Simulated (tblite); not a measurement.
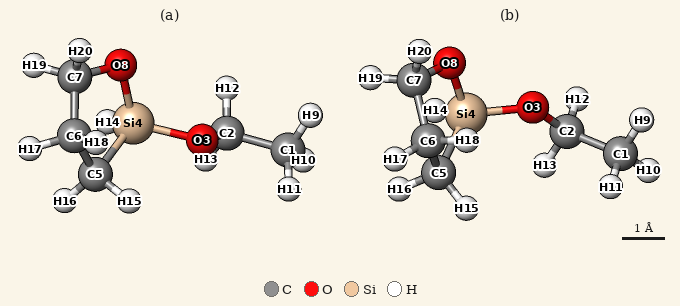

The structure of C5H12O2Si before (left) and after (right) a relaxation, at one scale.

Style: ball-and-stick. Shown at a tilt.

These are results of GFN2-xTB geometry optimisation, gas phase in tblite, not measurements. 

**What changed between the two?**

After 126 geometry steps the energy has fallen by 0.790 eV. The atom that moves furthest after the best rigid fit is O3 (0.90 Å). Largest moves by element: O 0.90 Å, H 0.81 Å, C 0.41 Å, Si 0.35 Å. Some distances before and after: O3–Si4 1.696 → 1.610 Å, Si4–O8 1.697 → 1.626 Å, C6–C7 1.478 → 1.529 Å, C5–H15 1.133 → 1.088 Å. Bond angles that change, for instance: C2–O3–Si4 114.7° → 128.9°, Si4–C5–H15 105.8° → 116.7°, O3–Si4–C5 109.4° → 119.4°. Among other motions, torsion angles change about O3–Si4 by about 55°, C2–O3 by about 45°, C5–C6 by about 25°. Cost: 0.96 s on 1 thread of Arm Neoverse V1, with other jobs on the host.
